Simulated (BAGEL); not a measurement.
**RI-MP2/cc-pVDZ (density fitting with qzvpp-jkfit) run of CH6BS− (SMILES [BH3-]SC)**

Aim: the energy change on altering one bond length of CH6BS− at RI-MP2/cc-pVDZ (density fitting with qzvpp-jkfit), from 2 runs. 

Program for the calculation: BAGEL 1.2.2.

2 further runs of the same task are left out: 2 set aside as unsound or not needed.

### Step 1. Starting point

The species is CH6BS− (9 atoms), meant as a singlet with charge -1. As SMILES, `[BH3-]SC`. Geometry: relaxed at GFN2-xTB.

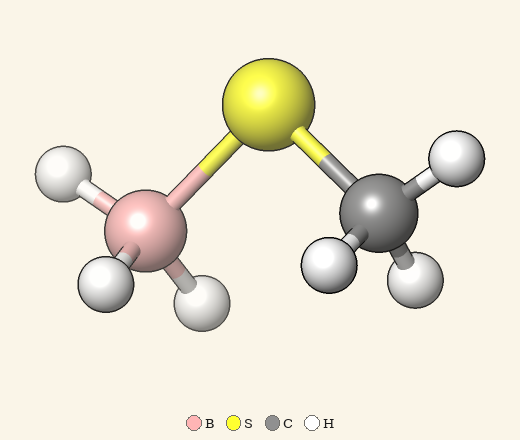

Viewed from a chosen angle; boron pink, sulfur yellow, carbon grey, hydrogen white.

### Step 2. The energy at RI-MP2/cc-pVDZ (density fitting with qzvpp-jkfit)

input.json reads:

```json
{ "bagel": [

{
  "title": "molecule",
  "basis": "cc-pvdz.json",
  "df_basis": "qzvpp-jkfit",
  "angstrom": true,
  "geometry": [
    { "atom": "B", "xyz": [   -0.618650,    0.654210,   -1.106450 ] },
    { "atom": "S", "xyz": [    1.109260,    0.563060,   -0.203960 ] },
    { "atom": "C", "xyz": [    0.645970,   -0.629560,    1.087830 ] },
    { "atom": "H", "xyz": [   -0.878720,   -0.466720,   -1.485030 ] },
    { "atom": "H", "xyz": [   -0.491280,    1.422310,   -2.023830 ] },
    { "atom": "H", "xyz": [   -1.423490,    1.049130,   -0.291080 ] },
    { "atom": "H", "xyz": [   -0.177570,   -0.222320,    1.673300 ] },
    { "atom": "H", "xyz": [    0.327520,   -1.560850,    0.620290 ] },
    { "atom": "H", "xyz": [    1.506950,   -0.809250,    1.728930 ] }
  ]
},
{
  "title": "hf",
  "charge": -1
},
{
  "title": "mp2",
  "charge": -1,
  "ncore": 7
}

]}
```

The basis set cc-pVDZ is read from a file made from the Basis Set Exchange's data (not shown).

Started as:

```bash
BAGEL_NUM_THREADS=1 BAGEL input.json > input.out
```

Log:

```text
* using 1 threads per process

  ===============================================================
  ===============================================================

  *** Geometry ***

  { "atom" : "B", "xyz" : [     -1.169079,      1.236278,     -2.090887 ] },
  { "atom" : "S", "xyz" : [      2.096198,      1.064029,     -0.385429 ] },
  { "atom" : "C", "xyz" : [      1.220706,     -1.189696,      2.055701 ] },
  { "atom" : "H", "xyz" : [     -1.660540,     -0.881973,     -2.806300 ] },
  { "atom" : "H", "xyz" : [     -0.928385,      2.687776,     -3.824484 ] },
  { "atom" : "H", "xyz" : [     -2.690006,      1.982568,     -0.550061 ] },
  { "atom" : "H", "xyz" : [     -0.335559,     -0.420124,      3.162079 ] },
  { "atom" : "H", "xyz" : [      0.618923,     -2.949579,      1.172178 ] },
  { "atom" : "H", "xyz" : [      2.847723,     -1.529261,      3.267204 ] },

  Number of auxiliary basis functions:      386

  Since a DF basis is specified, we compute 2- and 3-index integrals:
    o Being stored without compression. Storage requirement is 0.018 GB

  Number of basis functions:       76
  Number of electrons      :       33

    * METHOD: MOLECULE                             0.38

  *** RHF ***

  === Nuclear Repulsion ===
    99.4017758891

      * DIIS with orbital gradients will be used.

  === RHF iteration (cc-pvdz.json) ===
      0       -463.45054472          0.01601061           0.07
      1       -463.56807848          0.00608652           0.07
      2       -463.58460296          0.00152851           0.07
      3       -463.58585065          0.00028951           0.06
      4       -463.58590064          0.00008645           0.06
      5       -463.58590537          0.00002262           0.06
      6       -463.58590599          0.00000793           0.05
      7       -463.58590606          0.00000186           0.05
      8       -463.58590607          0.00000064           0.05
      9       -463.58590607          0.00000016           0.06
     10       -463.58590607          0.00000005           0.07
     11       -463.58590607          0.00000001           0.07
     12       -463.58590607          0.00000000           0.07
    * SCF iteration converged.

    * Permanent dipole moment:
           (   -0.923702,     0.771854,    -1.393530) a.u.

    * METHOD: HF                                   1.07

  *** RHF ***

  === Nuclear Repulsion ===
    99.4017758891

      * DIIS with orbital gradients will be used.

  === RHF iteration (cc-pvdz.json) ===
      0       -463.58590607          0.00000000           0.06
    * SCF iteration converged.

    * Permanent dipole moment:
           (   -0.923702,     0.771854,    -1.393530) a.u.

  === DF-MP2 calculation ===

    * freezing 7 orbitals
    * 3-index integral transformation done
    * assembly done

      MP2 correlation energy:   -0.4028609517      0.04

      MP2 total energy:       -463.9887670188

    * METHOD: MP2                                  0.19

  ===============================================================
```

Run time: 2.1 s. Hardware: 1 thread of Intel Xeon at 2.50GHz (Skylake/Cascade Lake), shared host.

### Step 3. The distorted shape

mp2.json reads:

```json
{ "bagel": [

{
  "title": "molecule",
  "basis": "cc-pvdz.json",
  "df_basis": "qzvpp-jkfit",
  "angstrom": true,
  "geometry": [
    { "atom": "B", "xyz": [   -0.570877,    0.793920,   -1.036311 ] },
    { "atom": "S", "xyz": [    1.157033,    0.702770,   -0.133821 ] },
    { "atom": "C", "xyz": [    0.693743,   -0.489850,    1.157969 ] },
    { "atom": "H", "xyz": [   -0.830947,   -0.327010,   -1.414891 ] },
    { "atom": "H", "xyz": [   -0.443507,    1.562020,   -1.953691 ] },
    { "atom": "H", "xyz": [   -1.375717,    1.188840,   -0.220941 ] },
    { "atom": "H", "xyz": [   -0.129797,   -0.082610,    1.743439 ] },
    { "atom": "H", "xyz": [    0.327520,   -1.560850,    0.620290 ] },
    { "atom": "H", "xyz": [    1.554723,   -0.669540,    1.799069 ] }
  ]
},
{
  "title": "hf",
  "charge": -1
},
{
  "title": "mp2",
  "charge": -1,
  "ncore": 7
}

]}
```

The basis set cc-pVDZ is read from a file made from the Basis Set Exchange's data (not shown).

Started as:

```bash
BAGEL_NUM_THREADS=1 BAGEL mp2.json > mp2.out
```

Log:

```text
* using 1 threads per process

  ===============================================================
  ===============================================================

  *** Geometry ***

  { "atom" : "B", "xyz" : [     -1.078801,      1.500291,     -1.958344 ] },
  { "atom" : "S", "xyz" : [      2.186475,      1.328043,     -0.252885 ] },
  { "atom" : "C", "xyz" : [      1.310984,     -0.925682,      2.188244 ] },
  { "atom" : "H", "xyz" : [     -1.570262,     -0.617959,     -2.673756 ] },
  { "atom" : "H", "xyz" : [     -0.838107,      2.951790,     -3.691941 ] },
  { "atom" : "H", "xyz" : [     -2.599728,      2.246582,     -0.417518 ] },
  { "atom" : "H", "xyz" : [     -0.245281,     -0.156110,      3.294622 ] },
  { "atom" : "H", "xyz" : [      0.618923,     -2.949579,      1.172178 ] },
  { "atom" : "H", "xyz" : [      2.938001,     -1.265247,      3.399748 ] },

  Number of auxiliary basis functions:      386

  Since a DF basis is specified, we compute 2- and 3-index integrals:
    o Being stored without compression. Storage requirement is 0.018 GB

  Number of basis functions:       76
  Number of electrons      :       33

    * METHOD: MOLECULE                             0.33

  *** RHF ***

  === Nuclear Repulsion ===
    98.7968059750

      * DIIS with orbital gradients will be used.

  === RHF iteration (cc-pvdz.json) ===
      0       -463.44088050          0.01549366           0.06
      1       -463.55615941          0.00592983           0.07
      2       -463.57211812          0.00150214           0.06
      3       -463.57340254          0.00030551           0.07
      4       -463.57346185          0.00009897           0.08
      5       -463.57346848          0.00002740           0.08
      6       -463.57346950          0.00000995           0.06
      7       -463.57346962          0.00000218           0.06
      8       -463.57346962          0.00000075           0.05
      9       -463.57346962          0.00000020           0.06
     10       -463.57346962          0.00000007           0.05
     11       -463.57346962          0.00000002           0.06
     12       -463.57346962          0.00000001           0.05
    * SCF iteration converged.

    * Permanent dipole moment:
           (   -0.943293,     0.681842,    -1.388555) a.u.

    * METHOD: HF                                   1.04

  *** RHF ***

  === Nuclear Repulsion ===
    98.7968059750

      * DIIS with orbital gradients will be used.

  === RHF iteration (cc-pvdz.json) ===
      0       -463.57346962          0.00000001           0.07
    * SCF iteration converged.

    * Permanent dipole moment:
           (   -0.943293,     0.681842,    -1.388556) a.u.

  === DF-MP2 calculation ===

    * freezing 7 orbitals
    * 3-index integral transformation done
    * assembly done

      MP2 correlation energy:   -0.4053500174      0.04

      MP2 total energy:       -463.9788196408

    * METHOD: MP2                                  0.19

  ===============================================================
```

Run time: 2.1 s. Hardware: 1 thread of Intel Xeon at 2.50GHz (Skylake/Cascade Lake), shared host.

### Step 4. Results

At RI-MP2/cc-pVDZ (density fitting with qzvpp-jkfit), 7 core orbitals frozen:

```
                                                         quantity          value
                                        first shape: total energy  -463.98877 Eh
         first shape: correlation energy (7 core orbitals frozen)     -402.9 mEh
                                    distorted shape: total energy  -463.97882 Eh
     distorted shape: correlation energy (7 core orbitals frozen)     -405.4 mEh
energy change with the C3–H8 bond stretched from 1.090 to 1.253 Å       0.271 eV
```

In words: With the C3–H8 bond stretched from 1.090 to 1.253 Å the energy rises by 0.27 eV (6.2 kcal/mol). The first shape isn't relaxed at this level, so the change isn't measured from a minimum.
